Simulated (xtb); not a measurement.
## C4H6F8O3Ru: geometry relaxation (part 1 of 3)

C4H6F8O3Ru, SMILES [OH2]->[Ru]12(<-[OH2])(<-[OH2])(<-[C](F)(F)=[C]->1(F)F)<-[C](F)(F)=[C]->2(F)F, computed with GFN2-xTB (xtb 6.7.1 later snapshot).

The geometry comes from this level: GFN2-xTB.

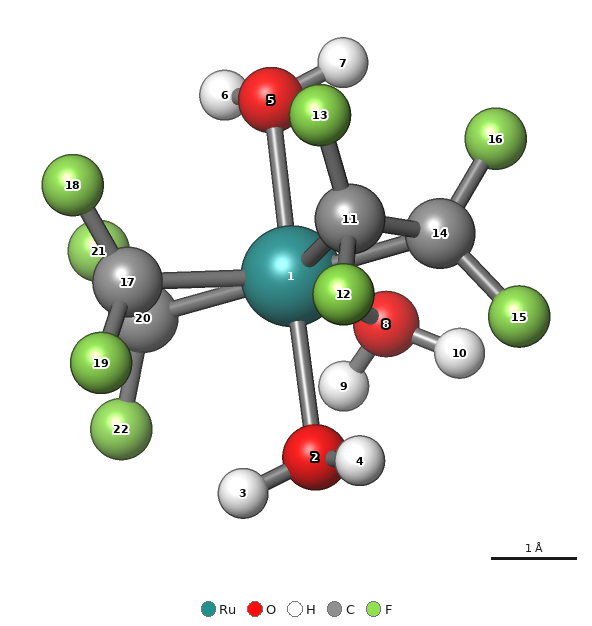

**Figure 1.** The starting structure (ball-and-stick view, seen at a tilt; atoms are numbered from 1 in the order of the input). Sticks mark near contacts. Bond lengths as drawn: C–C 1.44 Å, C–F 1.34 to 1.37 Å, C–Ru 1.99 to 2.00 Å, H–O 0.96 to 0.97 Å and O–Ru 2.22 to 2.40 Å.

Input file (geom.xyz):
```
22

Ru    -0.00792     0.08035    -0.03223
O      0.19889    -1.95180    -0.99854
H     -0.52302    -2.54240    -0.73465
H      1.02497    -2.38498    -0.73529
O     -0.21235     2.10472     0.84393
H     -1.04845     2.53560     0.61622
H      0.51472     2.69685     0.60459
O     -0.08747     1.06628    -2.21992
H     -0.82208     0.63916    -2.67464
H      0.72331     0.79171    -2.66279
C      1.52132    -0.33604     1.19218
F      1.78485    -1.66123     1.36362
F      1.61836     0.30187     2.36895
C      1.96993     0.28669    -0.02138
F      2.72950    -0.46507    -0.88231
F      2.51986     1.53707     0.05732
C     -1.44316    -0.62787     1.17155
F     -1.67842    -0.02236     2.34617
F     -1.44665    -1.97911     1.34126
C     -1.98816    -0.10205    -0.04854
F     -2.77159     1.01769     0.02302
F     -2.57644    -0.98507    -0.91853
```

File .CHRG:
```
0
```

File .UHF:
```
0
```

Launch command:
```bash
xtb geom.xyz -o vtight --gfn 2 > out.txt 2> xtb.err
```

The program's output:
```
* xtb version 6.7.1
   ID    Z sym.   atoms
    1   44 Ru     1
    2    8 O      2, 5, 8
    3    1 H      3, 4, 6, 7, 9, 10
    4    6 C      11, 14, 17, 20
    5    9 F      12, 13, 15, 16, 18, 19, 21, 22

           -------------------------------------------------
          |                Calculation Setup                |
           -------------------------------------------------

          program call               : xtb geom.xyz -o vtight --gfn 2
          coordinate file            : geom.xyz
          omp threads                :                     1

molecular fragmentation (1/2 indicates fragments):
1111111112111111111111
# atoms in fragment 1/2:    21     1
 fragment masses (1/2) :      354.13        1.01
CMA distance (Bohr)    :   5.913
constraining FC (au)   :  0.0500

           -------------------------------------------------
          |                 G F N 2 - x T B                 |
           -------------------------------------------------

      * Hamiltonian:
        H0-scaling (s, p, d)           1.850000    2.230000    2.230000
        zeta-weighting                 0.500000
      * Dispersion:
        s8                             2.700000
        a1                             0.520000
        a2                             5.000000
        s9                             5.000000
      * Repulsion:
        kExp                           1.500000    1.000000
        rExp                           1.000000
      * Coulomb:
        alpha                          2.000000
        third order                    shell-resolved
        anisotropic                    true
        a3                             3.000000
        a5                             4.000000
        cn-shift                       1.200000
        cn-exp                         4.000000
        max-rad                        5.000000

          ...................................................
          :                      SETUP                      :
          :.................................................:
          :  # basis functions                  76          :
          :  # atomic orbitals                  75          :
          :  # shells                           39          :
          :  # electrons                       104          :
          :  max. iterations                   250          :
          :  Hamiltonian                  GFN2-xTB          :
          :  restarted?                      false          :
          :  GBSA solvation                  false          :
          :  PC potential                    false          :
          :  electronic temp.          300.0000000     K    :
          :  accuracy                    1.0000000          :
          :  -> integral cutoff          0.2500000E+02      :
          :  -> integral neglect         0.1000000E-07      :
          :  -> SCF convergence          0.1000000E-05 Eh   :
          :  -> wf. convergence          0.1000000E-03 e    :
          :  Broyden damping             0.4000000          :
          :  net charge                          0          :
          :  unpaired electrons                  0          :
          ...................................................

 iter      E             dE          RMSdq      gap      omega  full diag
   1    -62.8597021 -0.628597E+02  0.102E+01    0.10       0.0  T
   2    -61.6065675  0.125313E+01  0.116E+01    1.54       1.0  T
   3    -65.1148905 -0.350832E+01  0.535E+00    2.13       1.0  T
   4    -65.1208482 -0.595770E-02  0.315E+00    2.13       1.0  T
   5    -65.1508765 -0.300283E-01  0.155E+00    1.92       1.0  T
   6    -65.1555396 -0.466315E-02  0.633E-01    1.98       1.0  T
   7    -65.1563902 -0.850594E-03  0.237E-01    2.01       1.0  T
   8    -65.1567488 -0.358594E-03  0.102E-01    2.00       1.0  T
   9    -65.1567535 -0.465108E-05  0.453E-02    2.00       1.0  T
  10    -65.1567640 -0.105351E-04  0.116E-02    2.00       1.8  T
  11    -65.1567642 -0.197609E-06  0.442E-03    2.00       4.8  T
  12    -65.1567642 -0.201187E-07  0.183E-03    2.00      11.7  T
  13    -65.1567643 -0.396712E-07  0.565E-04    2.00      37.7  T
  14    -65.1567643 -0.868539E-09  0.280E-04    2.00      76.1  T

   *** convergence criteria satisfied after 14 iterations ***

         #    Occupation            Energy/Eh            Energy/eV
      -------------------------------------------------------------
         1        2.0000           -0.8732946             -23.7636
       ...           ...                  ...                  ...
        46        2.0000           -0.5034508             -13.6996
        47        2.0000           -0.4268062             -11.6140
        48        2.0000           -0.4092560             -11.1364
        49        2.0000           -0.4025254             -10.9533
        50        2.0000           -0.4021768             -10.9438
        51        2.0000           -0.3936621             -10.7121
        52        2.0000           -0.3856195             -10.4932 (HOMO)
        53                         -0.3122046              -8.4955 (LUMO)
        54                         -0.2287567              -6.2248
        55                         -0.1887171              -5.1353
        56                         -0.0628855              -1.7112
        57                         -0.0143318              -0.3900
       ...                                ...                  ...
        75                          1.8865992              51.3370
      -------------------------------------------------------------
                  HL-Gap            0.0734149 Eh            1.9977 eV
             Fermi-level           -0.3489120 Eh           -9.4944 eV

 SCC (total)                   0 d,  0 h,  0 min,  0.026 sec
 SCC setup                      ...        0 min,  0.000 sec (  0.517%)
 Dispersion                     ...        0 min,  0.000 sec (  0.432%)
 classical contributions        ...        0 min,  0.000 sec (  0.088%)
 integral evaluation            ...        0 min,  0.003 sec ( 11.971%)
 iterations                     ...        0 min,  0.016 sec ( 59.581%)
 molecular gradient             ...        0 min,  0.007 sec ( 26.781%)
 printout                       ...        0 min,  0.000 sec (  0.551%)

         :::::::::::::::::::::::::::::::::::::::::::::::::::::
         ::                     SUMMARY                     ::
         :::::::::::::::::::::::::::::::::::::::::::::::::::::
         :: total energy             -64.907990869616 Eh    ::
         :: gradient norm              0.000380180568 Eh/a0 ::
         :: HOMO-LUMO gap              1.997721381375 eV    ::
         ::.................................................::
         :: SCC energy               -65.156476159957 Eh    ::
         :: -> isotropic ES            0.137350000033 Eh    ::
         :: -> anisotropic ES         -0.002865324381 Eh    ::
         :: -> anisotropic XC         -0.040374585038 Eh    ::
         :: -> dispersion             -0.021206893064 Eh    ::
         :: repulsion energy           0.248485290341 Eh    ::
         :: add. restraining           0.000000000000 Eh    ::
         :: total charge              -0.000000000000 e     ::
         :::::::::::::::::::::::::::::::::::::::::::::::::::::

      -----------------------------------------------------------
     |                   =====================                   |
     |                        A N C O P T                        |
     |                   =====================                   |
     |               Approximate Normal Coordinate               |
     |                Rational Function Optimizer                |
      -----------------------------------------------------------

          ...................................................
          :                      SETUP                      :
          :.................................................:
          :   optimization level         verytight          :
          :   max. optcycles                   440          :
          :   ANC micro-cycles                  20          :
          :   degrees of freedom                60          :
          :.................................................:
          :   RF solver                   davidson          :
          :   write xtbopt.log                true          :
          :   linear?                        false          :
          :   energy convergence         0.1000000E-06 Eh   :
          :   grad. convergence          0.2000000E-03 Eh/α :
          :   maximum RF displ.          1.0000000          :
          :   Hlow (freq-cutoff)         0.1000000E-01      :
          :   Hmax (freq-cutoff)         5.0000000          :
          :   S6 in model hess.         20.0000000          :
          ...................................................

generating ANC from exact Hessian ...
Using Lindh-Hessian (1995)
 Shifting diagonal of input Hessian by    9.7430914190762968E-003
 Lowest  eigenvalues of input Hessian
    0.000000    0.000000    0.000000    0.000000    0.000000    0.000000
    0.010000    0.010241    0.010430    0.011136    0.011407    0.011978
    0.012066    0.012221    0.013460    0.013576    0.013964    0.015268
 Highest eigenvalues
    1.516054    1.520977    1.779679    1.783872    1.840872    1.862703

........................................................................
.............................. CYCLE    1 ..............................
........................................................................

 iter      E             dE          RMSdq      gap      omega  full diag
   1    -65.1567643 -0.651568E+02  0.130E-04    2.00       0.0  T
   2    -65.1567643  0.322586E-09  0.164E-04    2.00     130.0  T
   3    -65.1567643 -0.459664E-09  0.661E-05    2.00     322.3  T
     SCC iter.                  ...        0 min,  0.004 sec
     gradient                   ...        0 min,  0.007 sec
 * total energy  :   -64.9079909 Eh     change       -0.6582752E-09 Eh
   gradient norm :     0.0003801 Eh/α   predicted     0.0000000E+00 (-100.00%)
   displ. norm   :     0.0040795 α      lambda       -0.2346654E-06
   maximum displ.:     0.0029390 α      in ANC's #1, #8, #7, ...

........................................................................
.............................. CYCLE    2 ..............................
........................................................................

 iter      E             dE          RMSdq      gap      omega  full diag
   1    -65.1568237 -0.651568E+02  0.163E-03    2.00       0.0  T
   2    -65.1568236  0.198871E-07  0.157E-03    2.00      13.6  T
   3    -65.1568237 -0.216346E-07  0.102E-03    2.00      20.8  T
   4    -65.1568237 -0.740162E-08  0.302E-04    2.00      70.5  T
   5    -65.1568237 -0.235758E-09  0.963E-05    2.00     221.3  T
     SCC iter.                  ...        0 min,  0.006 sec
     gradient                   ...        0 min,  0.007 sec
 * total energy  :   -64.9079911 Eh     change       -0.1928242E-06 Eh
   gradient norm :     0.0001147 Eh/α   predicted    -0.1204348E-06 ( -37.54%)
   displ. norm   :     0.0049087 α      lambda       -0.1237587E-06
   maximum displ.:     0.0032153 α      in ANC's #1, #8, #7, ...

........................................................................
.............................. CYCLE    3 ..............................
........................................................................
```

The xtb run behind this (22 atoms in its input) took 0.13 s of wall time on one thread of Arm Neoverse V1. The host was shared, so the time is rough.
